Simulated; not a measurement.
**Run report: GaCo, single-point calculation**

- system: GaCo (Fd-3m, 4 atoms in the cell)
- method: DFT, PBE, plane waves, PAW, spin-polarised

The structure was made by swapping elements on the sites of another compound; it need not be a known phase. Figures and captions count atoms from 1; the log counts them from 0 in places.

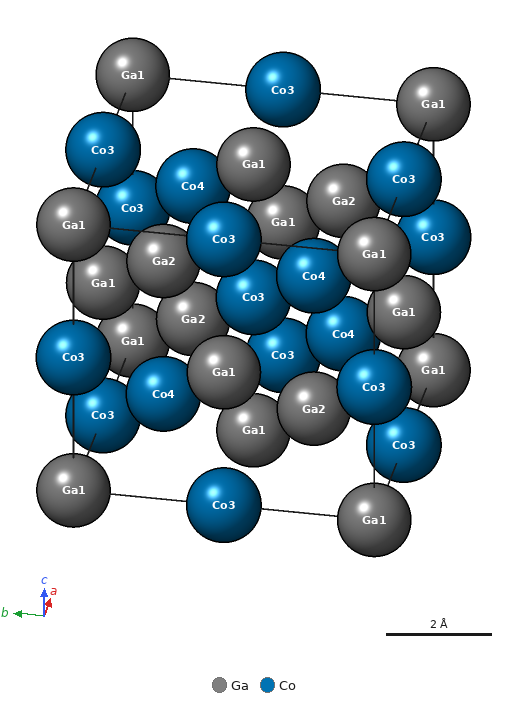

The input geometry (spheres-only view of the cell 4 times as large as that of the calculation, set on its symmetry axes, seen at an oblique angle; atoms are numbered from 1 in the order of the input).

### The input
```yaml
crystal:
  lattice:
    - [0.0, 2.9342964002, 2.9342964002]
    - [2.9342964002, 0.0, 2.9342964002]
    - [2.9342964002, 2.9342964002, 0.0]
  atoms:
    - { symbol: Ga, position: [0.0, 0.0, 0.0] }
    - { symbol: Ga, position: [0.25, 0.25, 0.25] }
    - { symbol: Co, position: [0.5, 0.5, 0.5], spin: 1.24 }
    - { symbol: Co, position: [0.75, 0.75, 0.75], spin: 1.24 }
basis:
  ecutwfc: 420
kpoints:
  mp_grid: { grid: [18, 18, 18] }
hamiltonian:
  xc: pbe
scf:
  occupations: { method: methfessel_paxton, width: 0.001 }
  convergence: { dr2_threshold: 1.0e-11 }
output:
  forces: true
  eigenvalues: true
  stress: true
magnetization:
  spin_polarized: true
```

Machine: 1 thread of Arm Neoverse V1, 24 GiB of memory available, shared host.

Command:
```bash
dft run input.yaml --threads 1 --pin off --max-ram 2560MiB --backend cpu --events-out ev --progress --plain --runs-dir out
```

### Log
```
Engine: dft, aarch64-unknown-linux-gnu
Pseudopotentials: kind: paw
Pseudopotential: Ga, paw, valence charge 13, recommended cutoff 420 eV (normal), Ga.paw
Pseudopotential: Co, paw, valence charge 17, recommended cutoff 420 eV (normal), Co.paw
Functional definition: PBE
  parameter kappa = 0.804
  parameter beta = 0.06672455060314922
  exchange = pbe_x(kappa = kappa, mu = beta*pi^2/3)
  correlation = pbe_c(beta = beta)
Crystal: 4 atoms, lattice volume = 50.529 Å³
Basis set: ecut = 420 eV, 965 PW (Γ), exchange–correlation on 60×60×60 points (8 copies of the dense FFT grid, shifted against one another)
Bands: 38, of which v1, the nominal top of the filled ones, is band 30 counted from 1 (29 counted from 0)
Symmetry: 48 space group operations
Space group: Fd-3m (ITA 227), of the structure as read, at distance tolerance 3.7e-5 Å
Magnetic group: BNS 227.128 (UNI 1630), of the structure as read, at distance tolerance 3.7e-5 Å
k-points: 195 of 5832
Non-local potential: Ga, projectors of the file, l = 0: 2, l = 1: 2, l = 2: 3, l = 3: 1
Non-local potential: Co, projectors of the file, l = 0: 3, l = 1: 2, l = 2: 3, l = 3: 1
PAW form: soft (Blöchl's): semilocal exchange-correlation on the pseudo side does not see the compensation charge
PAW one-centre angular grid: Ga, 590 points (default); XC on 64 Gauss nodes
PAW one-centre angular grid: Co, 590 points (default); XC on 64 Gauss nodes
Initial density: superposition of atomic densities (chi_scale 0.1, normalization cell)
Starting moments: Σ|m| = 2.48 μB on 2 of 4 sites
Initial wavefunctions: pseudopotential atomic-orbital guess
Functional: x = pbe(κ = 0.804, μ = 0.2195149727645171), c = pbe(β = 0.06672455060314922)
iter 1 solved again at ethr=1.77e-3 eV; its pass at ethr=3.10e-3 eV (dr2=1.06e0 eV) is discarded
SCF iter   1: F=—  HF=-17815.714825 eV  |F-HF|=—  |Δ(HF+E_count)|=         —  Δρ=4.21e-2 (↑2.39e-2 ↓4.21e-2)  dr2=1.06e0  dr2_m=3.07e-1  M=2.576 μB ∫|m|=2.809 μB  β_m=0.30  ethr=1.77e-3  ⟨swp⟩=1.1  Hψ=67721  notcnv=0
Mixer restart at iter 1: flushing history
preconditioner: auto → none  [insulator: Δε(μ)=0.002 eV  Ē_g=12.278 eV  σ=0.001 eV  W_gap=0.54  n_scr=14 (ndim 8)  ℏωp=34.7 eV  f_vac=0.000  D(μ)=9.35/eV (n_scr^D=168)  ε∞_Penn≈9.0]
SCF iter   2: F=—  HF=-17816.148185 eV  |F-HF|=—  |Δ(HF+E_count)|=   4.33e-1  Δρ=2.39e-2 (↑2.39e-2 ↓1.76e-2)  dr2=3.89e-1  dr2_m=1.22e-1  M=2.506 μB ∫|m|=2.750 μB  β_m=0.44  ethr=1.77e-3  ⟨swp⟩=2.1  Hψ=26340  notcnv=0
preconditioner: auto → Kerker (q_TF=auto, 2.808 Å⁻¹)  [metal: Δε(μ)=0.001 eV  Ē_g=12.685 eV  σ=0.001 eV  W_gap=0.36  n_scr=14 (ndim 8)  ℏωp=34.7 eV  f_vac=0.000  D(μ)=9.61/eV (n_scr^D=168)]
spin=Collinear: Kerker preconditioning applied to the charge; magnetization (m = ρ↑ − ρ↓) channel mixes plain (no charge-response kernel on spin).
SCF iter   3: F=—  HF=-17817.418531 eV  |F-HF|=—  |Δ(HF+E_count)|=    1.27e0  Δρ=1.08e-2 (↑1.06e-2 ↓1.08e-2)  dr2=2.81e-1  dr2_m=4.79e-3  M=2.375 μB ∫|m|=2.614 μB  β_m=0.61  ethr=6.49e-4  ⟨swp⟩=2.7  Hψ=23540  notcnv=0  defer=694
SCF iter   4: F=—  HF=-17817.970648 eV  |F-HF|=—  |Δ(HF+E_count)|=   5.52e-1  Δρ=1.50e-2 (↑5.57e-3 ↓1.50e-2)  dr2=1.96e-1  dr2_m=3.09e-2  M=2.184 μB ∫|m|=2.432 μB  β_m=0.77  ethr=4.68e-4  ⟨swp⟩=2.4  Hψ=21156  notcnv=0  defer=1045
SCF iter   5: F=—  HF=-17818.038296 eV  |F-HF|=—  |Δ(HF+E_count)|=   6.76e-2  Δρ=9.71e-3 (↑7.04e-3 ↓9.71e-3)  dr2=6.89e-2  dr2_m=1.29e-3  M=2.090 μB ∫|m|=2.329 μB  β_m=0.71  ethr=3.27e-4  ⟨swp⟩=2.5  Hψ=27845  notcnv=0  defer=1029
SCF iter   6: F=—  HF=-17818.009554 eV  |F-HF|=—  |Δ(HF+E_count)|=   2.87e-2  Δρ=5.07e-3 (↑2.61e-3 ↓5.07e-3)  dr2=1.38e-2  dr2_m=9.59e-4  M=2.098 μB ∫|m|=2.339 μB  β_m=0.86  ethr=1.15e-4  ⟨swp⟩=2.8  Hψ=25451  notcnv=0  defer=1038
SCF iter   7: F=—  HF=-17818.005299 eV  |F-HF|=—  |Δ(HF+E_count)|=   4.26e-3  Δρ=3.67e-3 (↑5.04e-4 ↓3.67e-3)  dr2=4.24e-3  dr2_m=1.50e-3  M=2.141 μB ∫|m|=2.382 μB  β_m=0.71  ethr=2.30e-5  ⟨swp⟩=2.1  Hψ=25541  notcnv=0  defer=1038
SCF iter   8: F=—  HF=-17818.004848 eV  |F-HF|=—  |Δ(HF+E_count)|=   4.51e-4  Δρ=2.99e-4 (↑1.33e-4 ↓2.99e-4)  dr2=1.54e-5  dr2_m=1.45e-5  M=2.141 μB ∫|m|=2.386 μB  β_m=0.86  ethr=7.06e-6  ⟨swp⟩=2.2  Hψ=20332  notcnv=0  defer=1038
SCF iter   9: F=—  HF=-17818.004872 eV  |F-HF|=—  |Δ(HF+E_count)|=   2.45e-5  Δρ=5.10e-5 (↑5.10e-5 ↓4.70e-5)  dr2=2.27e-6  dr2_m=1.79e-7  M=2.141 μB ∫|m|=2.387 μB  β_m=0.93  ethr=2.56e-8  ⟨swp⟩=2.0  Hψ=28604  notcnv=0  defer=1038
SCF iter  10: F=—  HF=-17818.004872 eV  |F-HF|=—  |Δ(HF+E_count)|=         —  Δρ=7.86e-5 (↑4.88e-5 ↓7.86e-5)  dr2=5.27e-6  dr2_m=1.12e-7  M=2.141 μB ∫|m|=2.387 μB  β_m=0.93  ethr=3.78e-9  ⟨swp⟩=2.0  Hψ=26327  notcnv=0  defer=1038
Mixer restart at iter 10: flushing history
iteration 10: the input's own smearing fills from here on; a Gaussian of 0.001 eV has filled iterations ahead of it
SCF iter  11: F=—  HF=-17818.004875 eV  |F-HF|=—  |Δ(HF+E_count)|=   3.36e-6  S|Δr|=    0.00e0  Δρ=1.53e-4 (↑1.53e-4 ↓1.52e-4)  dr2=2.83e-5  dr2_m=5.96e-9  M=2.141 μB ∫|m|=2.386 μB  β_m=0.60  ethr=3.78e-9  ⟨swp⟩=2.3  Hψ=27711  notcnv=0  defer=1038  recentre
SCF iter  12: F=—  HF=-17818.004872 eV  |F-HF|=—  |Δ(HF+E_count)|=   3.85e-6  S|Δr|=    0.00e0  Δρ=2.19e-5 (↑8.48e-6 ↓2.19e-5)  dr2=3.35e-7  dr2_m=2.34e-8  M=2.141 μB ∫|m|=2.387 μB  β_m=0.70  ethr=3.78e-9  ⟨swp⟩=2.1  Hψ=27611  notcnv=0  defer=1038
SCF iter  13: F=—  HF=-17818.004872 eV  |F-HF|=—  |Δ(HF+E_count)|=   2.48e-8  S|Δr|=    0.00e0  Δρ=6.06e-6 (↑6.06e-6 ↓4.67e-6)  dr2=3.45e-8  dr2_m=2.49e-10  M=2.141 μB ∫|m|=2.387 μB  β_m=0.80  ethr=5.58e-10  ⟨swp⟩=2.0  Hψ=16758  notcnv=0  defer=1038
SCF iter  14: F=—  HF=-17818.004872 eV  |F-HF|=—  |Δ(HF+E_count)|=  7.53e-10  S|Δr|=    0.00e0  Δρ=3.62e-6 (↑3.62e-6 ↓3.20e-6)  dr2=1.37e-8  dr2_m=2.64e-11  M=2.141 μB ∫|m|=2.387 μB  β_m=0.67  ethr=5.76e-11  ⟨swp⟩=2.0  Hψ=17682  notcnv=0  defer=1038
SCF iter  15: F=—  HF=-17818.004872 eV  |F-HF|=—  |Δ(HF+E_count)|=   3.53e-9  S|Δr|=    0.00e0  Δρ=4.26e-7 (↑2.88e-7 ↓4.26e-7)  dr2=1.80e-10  dr2_m=6.36e-12  M=2.141 μB ∫|m|=2.387 μB  β_m=0.83  ethr=2.29e-11  ⟨swp⟩=2.0  Hψ=22282  notcnv=0  defer=1038
SCF iter  16: F=—  HF=-17818.004872 eV  |F-HF|=—  |Δ(HF+E_count)|=  6.91e-11  S|Δr|=    0.00e0  Δρ=2.60e-7 (↑2.60e-7 ↓2.32e-7)  dr2=8.66e-11  dr2_m=2.37e-13  M=2.141 μB ∫|m|=2.387 μB  β_m=0.92  ethr=1.00e-12  ⟨swp⟩=1.9  Hψ=19936  notcnv=0  defer=1038
SCF iter  17: F=-17818.004872 eV  HF=-17818.004872 eV  |F-HF|=3.64e-12  |Δ(HF+E_count)|=  1.09e-11  S|Δr|=    0.00e0  Δρ=6.22e-8 (↑6.22e-8 ↓5.94e-8)  dr2=3.95e-12  dr2_m=7.89e-15  M=2.141 μB ∫|m|=2.387 μB  ethr=1.00e-12  ⟨swp⟩=9.0  Hψ=74470  notcnv=0
SCF 1 converged in 17 iterations: F = -17818.004872 eV  dr2 = 3.95e-12
  greatest PAW one-centre occupation: 1.001 electrons in one spin orbital (limit 2), on the Co atom at site 3 (counted from 0), in its partial waves of l = 1
```

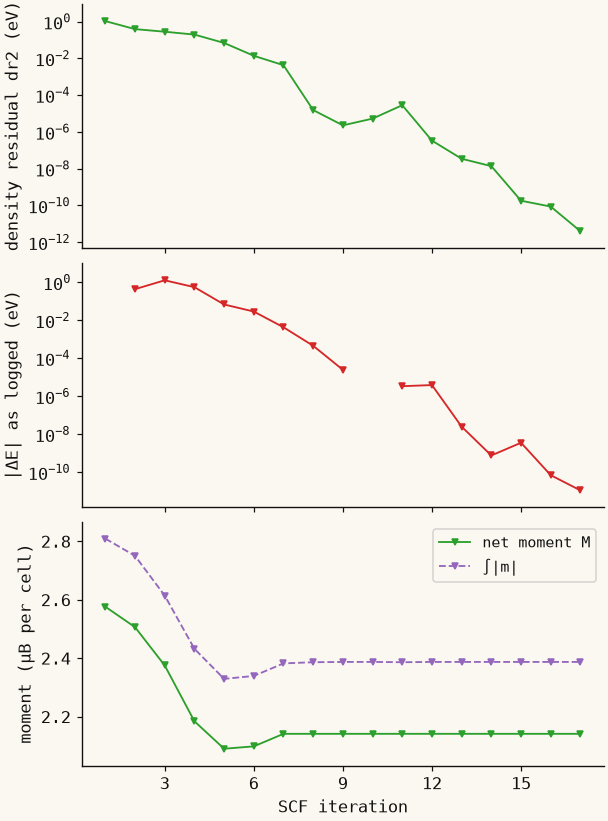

Convergence of the self-consistent field: density residual dr2, size of the energy change and magnetic moment against the SCF iteration. The residual falls unevenly and jumps up by a factor of two or more 2 times on the way down. The net moment goes from 2.6 to 2.1 μB per cell.

```
this state was not tested for a lower state beside it, because cold or Methfessel-Paxton smearing, or corrected tetrahedra, fill the levels in a way that the test cannot read (fill_not_monotonic; see scf.lower_state_search)
SCF converged after 17 iterations
Magnetization: 2.1409 μB (31.0705 up, 28.9295 down)
Absolute magnetization: 2.3868 μB (∫|ρ↑−ρ↓|, with the PAW one-centre terms)
Spin contamination: 0.0485 ħ² per cell (⟨S²⟩ above its minimum at these occupations)
Per-site moments (μB) at R_I (Å): [(-0.012315462116276205, 1.0482347802326522), (-0.012315462116275553, 1.0482347802326524), (1.1241095115217694, 1.048234780232652), (1.1241095115217696, 1.048234780232652)]
Free energy (F): -17818.004872 eV
Harris-Foulkes:  -17818.004872 eV  (|F-HF|=3.64e-12)
Internal energy: -17818.004871 eV  (E = F + TS)
E sigma→0 (E₀):  -17818.004871 eV
Entropy (-TS):   -0.000001 eV (-0.000 meV/atom)
Fermi energy:    15.971543 eV
--- Per-component energies (eV) ---
  E_band       = -496.810917
  E_kinetic    = 1141.401160
  E_local      = -9235.440373  (includes V_loc(G=0)·N_el)
  E_nonlocal   = 1769.094741
  E_hartree    = 4084.004185
  E_xc         = -455.963391
  E_vxc        = -526.331122  (∫ρ·V_xc dr)
  E_paw        = -7015.932635  (= ΣΔE_a)
  E_vpaw       = -1813.543388  (= ΣTr[D̂ρ^β])
  E_aug_tail   = -0.000092  (compensation charges beyond the density's cutoff)
  E_ewald      = -8105.168466
  E_smearing   = -0.000001  (= −TS)
  E_closure    = -0.000000  (closes the sum)
  Σ components = -17818.004872   (vs F -17818.004872, Δ=0.00e0)
--- Forces (eV/Å), atoms counted from 1 ---
  atom   1  Ga     0.00000000    -0.00000000     0.00000000
  atom   2  Ga     0.00000000     0.00000000     0.00000000
  atom   3  Co    -0.00000000    -0.00000000     0.00000000
  atom   4  Co     0.00000000     0.00000000     0.00000000
  max |Σ_I F_I| component: 1.16e-17 eV/Å
--- Stress (GPa, compression-positive) ---
       -0.073449      -0.000000      -0.000000
        0.000000      -0.073449       0.000000
       -0.000000       0.000000      -0.073449
  P = ⅓ Tr σ = -0.0734 GPa (-0.734 kbar)
--- Band table (eV; the first three rows and the last of 390) ---
  k-point 0 ↑: bands = ["-79.4719", "-79.4438", "-42.7964", "-42.7964", "-42.7964", "-42.7229", "-42.7229", "-42.7229", "0.5427", "0.5427", "0.5427", "0.5612", "0.5612", "0.8703", "0.8703", "0.8703", "0.9776", "0.9776", "3.9323", "12.7831", "12.7831", "12.7831", "12.9842", "12.9842", "13.4887", "13.4887", "13.4887", "14.8191", "14.8191", "17.7818", "18.3416", "18.3416", "18.3416", "19.8075", "19.8075", "19.8075", "20.1619", "22.3743"]
  k-point 1 ↑: bands = ["-79.4717", "-79.4439", "-42.7966", "-42.7966", "-42.7963", "-42.7231", "-42.7227", "-42.7227", "0.5354", "0.5354", "0.5426", "0.5702", "0.5702", "0.8696", "0.8696", "0.8698", "0.9780", "0.9780", "3.9734", "12.7073", "12.7073", "12.7208", "13.0595", "13.0595", "13.4192", "13.4855", "13.4855", "14.8189", "14.8189", "17.3865", "18.3045", "18.3045", "18.5729", "19.5432", "19.8494", "19.8494", "20.6457", "22.3078"]
  k-point 2 ↑: bands = ["-79.4713", "-79.4444", "-42.7972", "-42.7972", "-42.7959", "-42.7235", "-42.7221", "-42.7221", "0.5251", "0.5251", "0.5425", "0.5852", "0.5852", "0.8678", "0.8678", "0.8680", "0.9788", "0.9788", "4.0968", "12.4843", "12.5770", "12.5770", "13.1870", "13.1870", "13.2685", "13.4795", "13.4795", "14.8178", "14.8178", "16.8790", "18.2158", "18.2158", "18.3365", "19.8562", "19.9110", "19.9110", "21.1385", "22.2091"]
  k-point 194 ↓: bands = ["-78.1417", "-78.1417", "-41.5275", "-41.5275", "-41.4744", "-41.4744", "-41.4210", "-41.4210", "0.4576", "0.4576", "0.6422", "0.6422", "0.7422", "0.7422", "0.8111", "0.8111", "1.0115", "1.0115", "8.2147", "8.2147", "10.9447", "10.9447", "14.0320", "14.0320", "14.3289", "14.3289", "15.3991", "15.3991", "15.8063", "15.8063", "15.9502", "15.9502", "20.1981", "20.1981", "21.7176", "21.7176", "26.6401", "26.6401"]
```

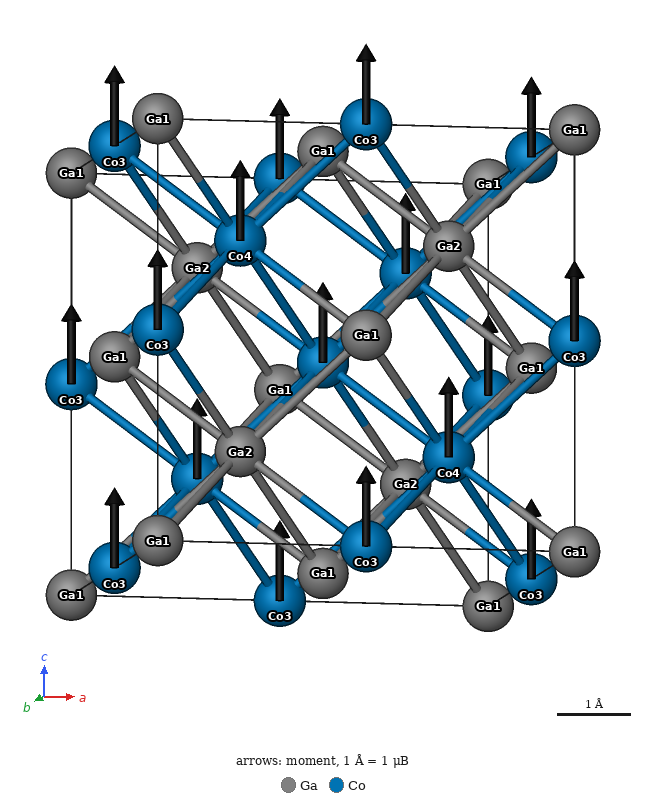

Magnetic moments of the sites as black arrows (ball-and-stick view of the cell 4 times as large as that of the calculation, set on its symmetry axes, seen at an oblique angle; atoms are numbered from 1 in the order of the input); small moments hardly show. The run is collinear, so the axis drawn is arbitrary. Site moments: Co3, Co4 (1.12 μB). They are counted near the atoms and needn't add up to the moment of the cell.

### Results in brief

| quantity | value |
| --- | --- |
| outcome | converged |
| space group (tolerance 0.01 Å) | Fd-3m (227) |
| electrons treated | 60 |
| free energy | −17818.0049 eV |
| Fermi energy | 15.972 eV |
| gap on the k-point mesh | none (metallic) |
| net moment of the cell | 2.14 μB |
| integrated absolute moment | 2.39 μB |
| pressure | −0.07 GPa |
| largest force (length of the vector) | under 0.001 eV/Å |
| wall time | 84 s |
| peak memory | 0.78 GiB |

### Notes

Settings chosen away from the usual ones: scf.occupations.method set to methfessel_paxton (from gaussian); scf.occupations.width set to 0.001 (from 0.1); kpoints.mp_grid.grid set to [18, 18, 18] (from [14, 14, 14]); scf.convergence.dr2_threshold set to 1e-11. Warnings of the run: the state was not tested for a lower one.
